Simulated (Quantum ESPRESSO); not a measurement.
# The band structure of HfSO

A single layer of HfSO with a hexagonal cell, 2.7 Å from its lowest to its highest nuclei, a = 3.309 Å in the plane. These bands were taken from a PBE calculation by Quantum ESPRESSO (a plane-wave cutoff of 980 eV). Dots are the computed points. Zero is the top of the valence band.

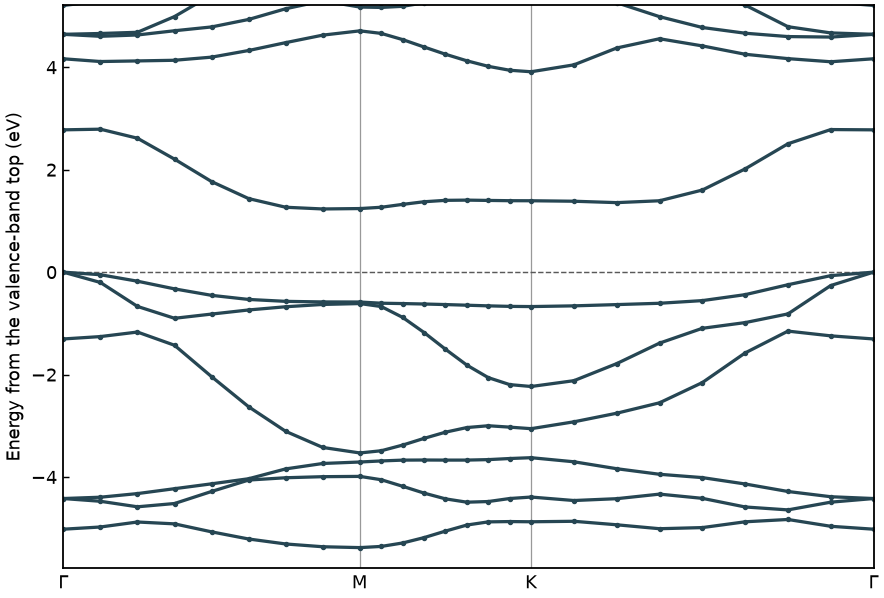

## Read from the plot

1. Where on the path does the valence band peak?
2. Where does the lowest empty state lie?
3. Is the gap on this path direct, and how large is it?

## Answers

1. At Γ.
2. Between M and Γ (about 12 % of the way from M).
3. Indirect, 1.23 eV; the smallest vertical gap is 1.81 eV.

Gaps from PBE tend to fall short of measured ones, often by a third or more. Spin–orbit coupling is left out.

Measured cost of this study's runs, whether or not they are used above (Quantum ESPRESSO's pw.x, PBE, HfSO, 3 atoms, cutoff 72 Ry), all on 4 MPI ranks of Arm Neoverse N1, shared host:

| run | k-mesh | wall time |
| --- | --- | --- |
| SCF | 12×12×1 | 34 s |
| bands at fixed density | – | 15 s |

Each time is that of one step. Some steps read the files of earlier runs, which need not all be listed here.

[This study's Quantum ESPRESSO runs used version 7.5.]
